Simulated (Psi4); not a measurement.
# HNO2 (nitrous acid) at M06-2X/def2-TZVP

What is the vertical singlet–triplet gap of HNO2 (nitrous acid) at M06-2X/def2-TZVP? 

Program for the calculation: Psi4 1.11.

**1. Starting point**

HNO2: 4 atoms, total charge 0, spin state singlet. SMILES: `O=NO`. The coordinates come from a PBE0-D4/def2-TZVP relaxation.

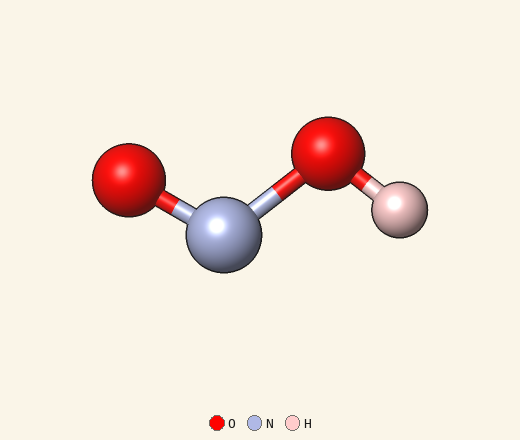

The structure, seen from a chosen angle (oxygen red, nitrogen light blue, hydrogen pink).

**2. Energy and forces at M06-2X/def2-TZVP**

File input.inp:

```
memory 2200 mb

molecule m {
  0 1
  O      0.413650     0.047230     1.437260
  N      0.320150    -0.419400     0.377370
  O     -0.362650     0.434660    -0.492650
  H     -0.371140    -0.062490    -1.321980
  symmetry c1
  no_reorient
  no_com
}

set globals {
  basis                def2-TZVP
  reference            rks
  puream               true
  e_convergence        1e-09
  d_convergence        1e-08
  scf_type             pk
  dft_radial_points    99
  dft_spherical_points 590
}

energy_value, wavefunction = gradient('m06-2x', return_wfn=True)
oeprop(wavefunction, 'LOWDIN_CHARGES', 'MULLIKEN_CHARGES', 'DIPOLE', title='M06-2X')
print_variables()
```

Started as:

```bash
$ psi4 input.inp input.out -n 1
```

input.out:

```text
[...]
  Running in c1 symmetry.
[...]
  Nuclear repulsion =   70.553867106049779
[...]
  Multiplicity = 1
[...]
  Nalpha       = 12
  Nbeta        = 12
[...]
    Number of basis functions: 99
[...]
   @RKS iter   1:  -205.61697644172560   -3.86437e-01   5.28712e-03 DIIS/ADIIS
[...]
   @RKS iter  11:  -205.70938945097069   -1.69393e-11   5.66463e-09 DIIS
[...]
    Orbital Energies [Eh]
    ---------------------
    Doubly Occupied:
       1A    -19.714665     2A    -19.701432     3A    -14.948827
       4A     -1.375323     5A     -1.193880     6A     -0.792984
       7A     -0.668537     8A     -0.607703     9A     -0.602039
      10A     -0.509124    11A     -0.436520    12A     -0.360110
[...]
  @RKS Final Energy:  -205.70938945097069
   => Energetics <=
    Nuclear Repulsion Energy =             70.5538671060497791
    One-Electron Energy =                -421.0181429184565332
    Two-Electron Energy =                 156.4495251868519858
    DFT Exchange-Correlation Energy =     -11.6946388254159128
    Empirical Dispersion Energy =           0.0000000000000000
    VV10 Nonlocal Energy =                  0.0000000000000000
    Total Energy =                       -205.7093894509706899
[...]
  -Total Gradient:
     Atom            X                  Y                   Z
    ------   -----------------  -----------------  -----------------
       1        0.001082201420     0.001128580653     0.005380863352
       2        0.000931188377    -0.003417041339    -0.002444807233
       3       -0.002499900841     0.003036858145    -0.003331098840
       4        0.000486806322    -0.000752675583     0.000389127378
[...]
 Multipole Moments:
 ------------------------------------------------------------------------------------
     Multipole            Electronic (a.u.)      Nuclear  (a.u.)        Total (a.u.)
 ------------------------------------------------------------------------------------
 L = 1.  Multiply by 2.5417464519 to convert [e a0] to [Debye]
 Dipole X            :         -4.3856619            4.3046260           -0.0810359
 Dipole Y            :         -1.9516321            1.6191740           -0.3324581
 Dipole Z            :        -17.5767021           16.7741351           -0.8025670
 Magnitude           :                                                    0.8724729
[...]
  Mulliken Charges: (a.u.)
   Center  Symbol    Alpha    Beta     Spin     Total
       1     O     4.08879  4.08879  0.00000 -0.17758
       2     N     3.41932  3.41932  0.00000  0.16136
       3     O     4.15567  4.15567  0.00000 -0.31134
       4     H     0.33622  0.33622  0.00000  0.32756
   Total alpha = 12.00000, Total beta = 12.00000, Total charge = -0.00000
  Lowdin Charges: (a.u.)
   Center  Symbol    Alpha    Beta     Spin     Total
       1     O     3.97523  3.97523  0.00000  0.04955
       2     N     3.56659  3.56659  0.00000 -0.13318
[...]
```

It took 16 s on 1 thread of AMD EPYC 9R45 (Zen 5), shared host; peak memory 1.1 GiB.

**3. The triplet: the energy at UM06-2X/def2-TZVP**

File hno2.xyz:

```xyz
4
HNO2
O      0.413650     0.047230     1.437260
N      0.320150    -0.419400     0.377370
O     -0.362650     0.434660    -0.492650
H     -0.371140    -0.062490    -1.321980
```

File hno2.py:

```python
import psi4

psi4.set_memory('2200 MB')
psi4.set_num_threads(1)
psi4.core.set_output_file('output.dat', False)

with open('hno2.xyz') as f:
    atoms = ''.join(f.readlines()[2:])
geom = psi4.geometry('0 3\n' + atoms + 'symmetry c1')

options = {'basis': 'def2-TZVP', 'reference': 'uks', 'puream': True, 'e_convergence': 1e-09, 'd_convergence': 1e-08, 'scf_type': 'pk', 'dft_radial_points': 99, 'dft_spherical_points': 590, 'maxiter': 100}
psi4.set_options(options)

E = psi4.energy("m06-2x")
print(f'total energy {E:.8f} hartree = {E * 27.211386:.5f} eV')
```

Started as:

```bash
$ python hno2.py
```

output.dat:

```text
[...]
  Running in c1 symmetry.
[...]
  Nuclear repulsion =   70.553867106049779
[...]
  Multiplicity = 3
[...]
  Nalpha       = 13
  Nbeta        = 11
[...]
    Number of basis functions: 99
[...]
   @UKS iter   1:  -205.54541096002239   -3.14872e-01   4.42303e-03 ADIIS/DIIS
[...]
   @UKS iter  14:  -205.61715893690814   -1.25056e-12   4.43912e-09 DIIS
[...]
   @S^2 Observed:                2.011138642E+00
[...]
    Orbital Energies [Eh]
    ---------------------
    Alpha Occupied:
       1A    -19.722965     2A    -19.718318     3A    -14.890779
       4A     -1.384080     5A     -1.211623     6A     -0.816887
       7A     -0.689926     8A     -0.638938     9A     -0.624752
      10A     -0.530679    11A     -0.477880    12A     -0.400477
      13A     -0.267083
    Alpha Virtual:
      14A      0.053063    15A      0.175777    16A      0.250406
      17A      0.337615    18A      0.363384    19A      0.371484
      20A      0.408437    21A      0.457661    22A      0.471504
      23A      0.498333    24A      0.529572    25A      0.559353
[...]
  @UKS Final Energy:  -205.61715893690814
   => Energetics <=
    Nuclear Repulsion Energy =             70.5538671060497791
    One-Electron Energy =                -421.0893715297377753
    Two-Electron Energy =                 156.6197528019016829
    DFT Exchange-Correlation Energy =     -11.7014073151218270
    Empirical Dispersion Energy =           0.0000000000000000
    VV10 Nonlocal Energy =                  0.0000000000000000
    Total Energy =                       -205.6171589369081403
[...]
 Multipole Moments:
 ------------------------------------------------------------------------------------
     Multipole            Electronic (a.u.)      Nuclear  (a.u.)        Total (a.u.)
 ------------------------------------------------------------------------------------
 L = 1.  Multiply by 2.5417464519 to convert [e a0] to [Debye]
 Dipole X            :          0.3279390           -0.4475488           -0.1196098
 Dipole Y            :         -0.2047315           -0.0906441           -0.2953757
 Dipole Z            :          0.7490621           -1.6187798           -0.8697177
 Magnitude           :                                                    0.9262624
[...]
```

On the terminal:

```text
total energy -205.61715894 hartree = -5595.12788 eV
```

Wall time 26 s (1 thread of AMD EPYC 9R45 (Zen 5), shared host); peak memory 1.1 GiB.

**4. Results**

Level: M06-2X/def2-TZVP.

```
                                        quantity          value
                           singlet: total energy  -205.70939 Eh
                          singlet: dipole moment         2.22 D
                            singlet: HOMO energy       -9.80 eV
                            singlet: LUMO energy       -0.79 eV
                          singlet: HOMO–LUMO gap        9.01 eV
               singlet: largest force on an atom     0.288 eV/Å
                           triplet: total energy  -205.61716 Eh
                          triplet: dipole moment         2.35 D
     triplet: HOMO energy (highest over α and β)       -7.27 eV
      triplet: LUMO energy (lowest over α and β)       -3.31 eV
                                   triplet: ⟨S²⟩          2.011
vertical energy of the triplet above the singlet       2.510 eV
```

At this shape the triplet lies 2.51 eV (242 kJ/mol) above the singlet. The largest force (singlet) is 0.29 eV/Å: the shape isn't a stationary point for this species at this level.
